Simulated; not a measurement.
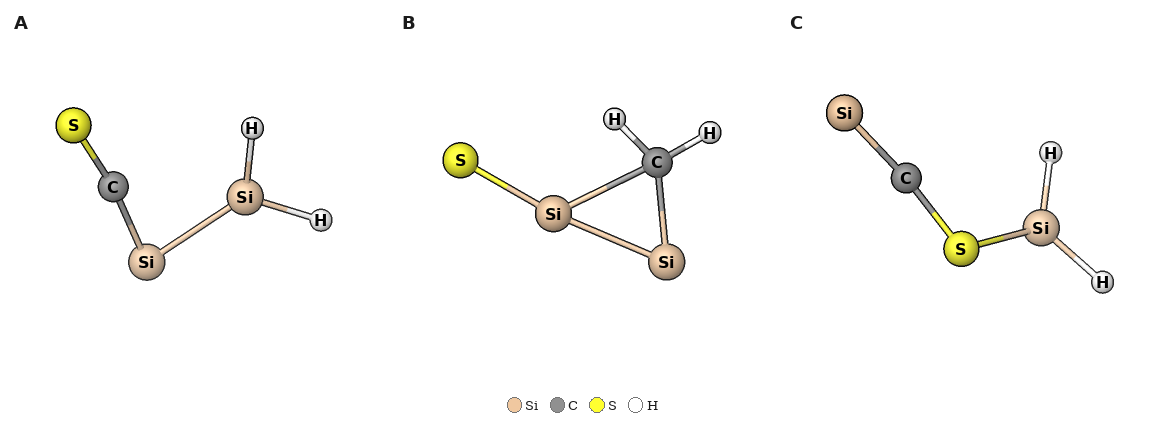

3 stationary structures of one formula. Geometries: PBE0-D4/def2-TZVP. Electronic energies: RHF-CCSD(T) (frozen core)/def2-TZVPP, without zero-point energy. No frequency run is at hand to confirm each as a minimum.

> Which is lowest in energy, and by how much?

B is lowest (Cs); A lies 22.1 kcal/mol above it (Cs), C lies 51.3 kcal/mol above it.

Time and hardware: 3 timed runs behind this (CCSD(T)/def2-TZVPP; inputs of 6 atoms) took 55 to 69 s of wall time each, on 2 threads of Arm Neoverse N1. The hosts were shared, and the program was a development build.
